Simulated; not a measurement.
# 2H-MoTe₂ 3 layers, 2H (AA'): electron bands

2H-MoTe₂ 3 layers, 2H (AA'), a = 3.499 Å in the plane. The plot shows bands taken from a PBE calculation by the program (a plane-wave cutoff of 420 eV and 18 × 18 × 1 k-points). Zero is the top of the valence band.

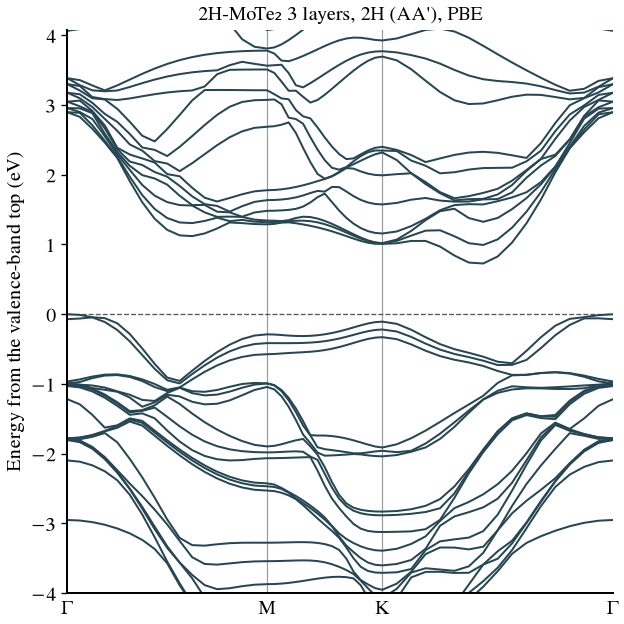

**Where on the path is the highest filled state?** At Γ.

**Where does the lowest empty state lie?** Between K and Γ (about 44 % of the way from K).

**Is the gap on this path direct, and how large is it?** Indirect, 0.73 eV; the smallest vertical gap is 1.11 eV.

Spin–orbit coupling is left out.

Cost of the run (SCF, bands and DOS, PBE-D3(BJ), Te2Mo, 9 atoms, k-mesh 18×18×1, cutoff 420 eV): 2.1 min of wall time on 4 threads of Intel Xeon at 2.50GHz (Skylake/Cascade Lake), shared host.
